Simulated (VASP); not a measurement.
# Where the states of Ag lie

Ag in the cubic space group Fm3̄m; a = 4.053 Å. Computed with PBEsol in VASP (a plane-wave cutoff of 450 eV and 32 × 32 × 32 k-points). The cell was relaxed with PBEsol. Zero is the Fermi level.

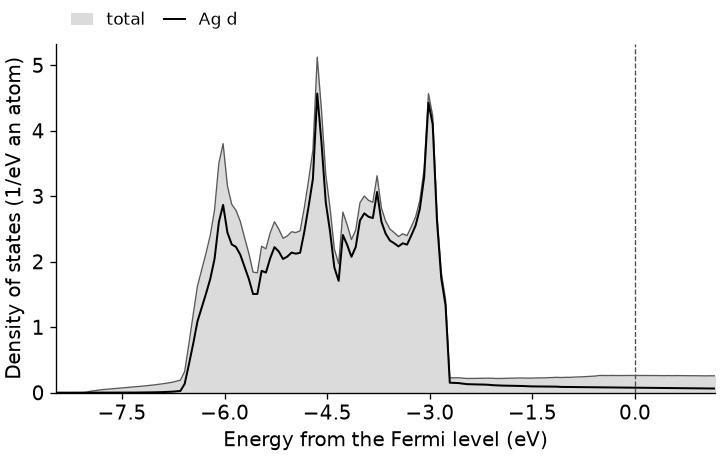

At the Fermi level there are 0.26 states per eV and atom. By $\gamma = \pi^2 k_B^2 N(E_F)/3$ this means an electronic heat capacity of 0.62 mJ/(mol K²) times the temperature, before electron–phonon coupling raises it. The filled states reach without a break from zero down to about −8.0 eV and hold 11 electrons an atom; taken together they are mostly Ag d (about 85 %). Of the uppermost eV alone Ag d makes up only about 30 %. Measured d states of silver lie about 1 eV deeper. Shares are parts of the total, and like the curves by orbital they count only what lies inside spheres round the atoms. The run leaves out spin–orbit coupling, which splits some of these states by up to a few tenths of an eV.

Measured cost: 53 s on 2 MPI ranks of AMD EPYC 7R43 (Zen 3), shared host (VASP, SCF and DOS, PBEsol, Ag, 1 atom, k-mesh 32×32×32, cutoff 450 eV).
